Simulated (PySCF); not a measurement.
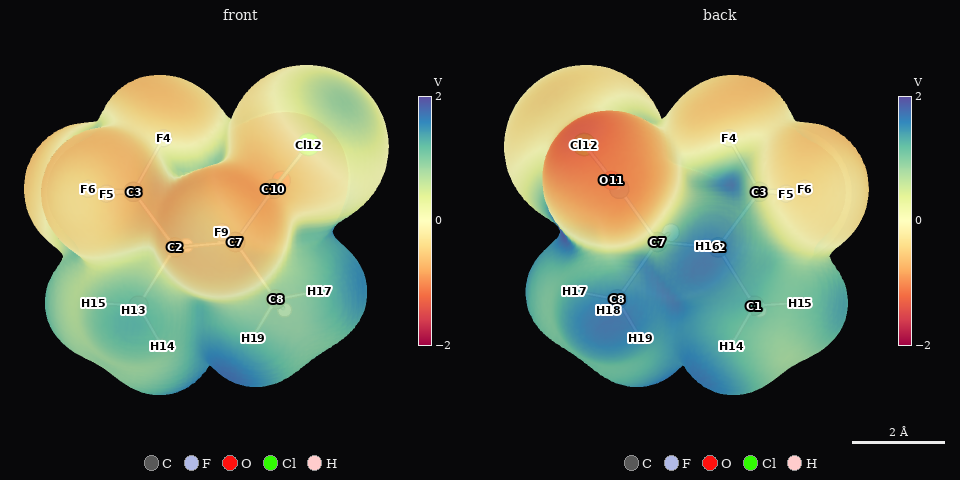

The picture shows: C₆H₇ClF₄O. The electrostatic potential painted on the density surface at 0.004 e/bohr³, seen from the front and from behind; red is negative and blue positive.

Geometry: GFN2-xTB.

Level of theory: PBE0/pcSseg-1, SCF density, gas phase, non-relativistic (PySCF 2.14.0).

Input

```
{"job": {"kind": "nmr", "xc": "PBE0", "basis": "pcSseg-1"}, "charge": 0, "multiplicity": 1}
C      1.380883    -1.268555    -0.380909
C      0.541662    -0.102354     0.138995
C      1.438766     1.135562     0.227603
F      0.760672     2.261664     0.491651
F      2.140954     1.361572    -0.884145
F      2.334591     0.994274     1.218094
C     -0.697805     0.193761    -0.733684
C     -1.555946    -1.045085    -0.997433
F     -0.282530     0.695636    -1.945414
C     -1.599343     1.201049    -0.016457
O     -1.886383     1.125247     1.134234
Cl    -2.260593     2.416840    -1.057722
H      1.603675    -1.129298    -1.436446
H      0.857001    -2.208712    -0.241868
H      2.319145    -1.316245     0.166969
H      0.189822    -0.298997     1.157172
H     -2.445650    -0.750918    -1.549670
H     -1.850762    -1.499786    -0.056776
H     -0.997962    -1.756405    -1.599455
```

Command:

```sh
OMP_NUM_THREADS=1 python probes_run.py task.json out
```

Where is the surface potential most negative and most positive?

The most negative region (about −1.3 V) lies over O11, the most positive (about +1.7 V) over the C and H atoms. Cl12 shows a σ-hole: about +0.9 V at the tip opposite its bond, against about −0.3 V on its flanks. O11 is a likely acceptor of a hydrogen bond.

Run time: the PBE0/pcSseg-1 NMR shielding run behind this (19 atoms in its input) took 95 s of wall time on one thread of Intel Xeon Platinum 8259CL, with a peak memory of 1.1 GiB. The host was shared, so the time is rough.
